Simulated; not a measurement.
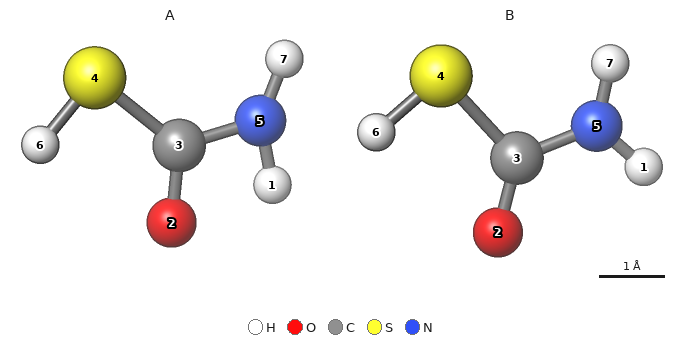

Two geometries of CH3NOS (started from a transition state, displaced along its imaginary mode), drawn at one scale. One is the start of a relaxation, the other its converged end. A ball-and-stick model, seen at a tilt.

The calculation used RKS PBE0-D4/def2-TZVP. Set-up: force threshold 0.005 eV/Å; at most 200 steps.

Q: Which one is relaxed?

A: Structure B is the relaxed one. After 7 accepted moves (8 points after the start) the energy has fallen by 26.5 kcal/mol. The largest force component goes from 2.6 to 0.0016 eV/Å. The line search rejected the trial step at point 4 of the run, counted from 0. The largest move after the best rigid fit is that of H1, 0.56 Å. By element the largest moves are H 0.56 Å, O 0.26 Å, C 0.20 Å, S 0.11 Å, N 0.10 Å. Among the contacts that change: C3–S4 1.746 → 1.801 Å, H1–N5 1.037 → 1.005 Å, N5–H7 1.034 → 1.003 Å, O2–C3 1.220 → 1.202 Å. Among the angles between lasting bonds that change: H1–N5–C3 85.7° → 118.0°, H1–N5–H7 147.5° → 119.6°, O2–C3–N5 110.8° → 124.7°.

Run time: the PBE0-D4/def2-TZVP run behind this (7 atoms in its input) needed 27 s of wall time on 2 threads of Arm Neoverse V1. Command: `dft run in.yaml --threads 2 --pin off --events-out ev --progress --plain --max-ram 4352MiB`. The host was shared, so the time is rough. The program was a development build.
